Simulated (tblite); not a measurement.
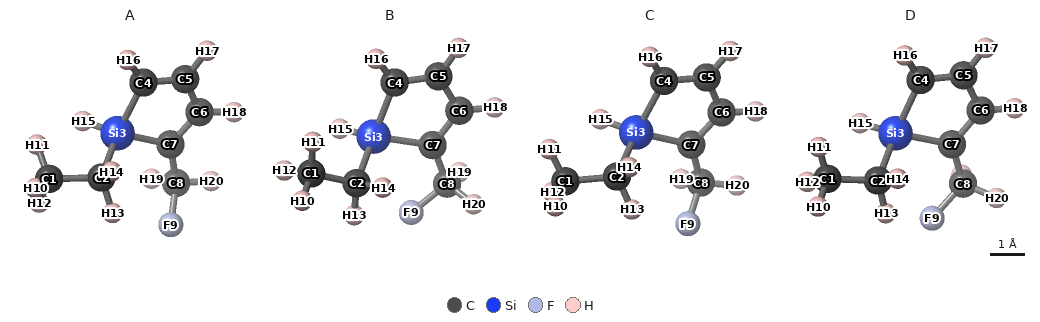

4 geometries from one relaxation of C7H11FSi, in shuffled order. The picture is a ball-and-stick view, seen at a tilt.

Method: GFN2-xTB geometry optimisation, gas phase in tblite 0.8.0. 

**Order the frames from highest to lowest energy.**

A, C, D, B. They are steps 0, 43, 102, 154, at +65.8 kJ/mol, +5.13 kJ/mol, +2.10 kJ/mol relative to the last. The atom that moves furthest after the best rigid fit is H19 (1.43 Å). Largest moves by element: H 1.43 Å, F 1.05 Å, C 0.48 Å, Si 0.31 Å. Near-neighbour distances that change, for instance: C2–Si3 1.814 → 1.902 Å, Si3–C4 1.842 → 1.888 Å, C5–C6 1.411 → 1.453 Å, Si3–C7 1.857 → 1.897 Å. Bond angles that change, for instance: Si3–C2–H13 116.8° → 109.0°, C1–C2–Si3 106.4° → 112.2°, H10–C1–H12 114.0° → 108.2°. Among other motions, torsion angles change about C7–C8 by about 60°, C2–Si3 by about 40°, C1–C2 by about 30°. Over 154 geometry steps the energy falls by 65.8 kJ/mol.

Run time: the GFN2-xTB geometry optimisation behind this (20 atoms in its input) needed 2.2 s (wall time) on one thread of Arm Neoverse N1, with a peak memory of 0.18 GiB. The host was shared with other jobs, which can slow a run.
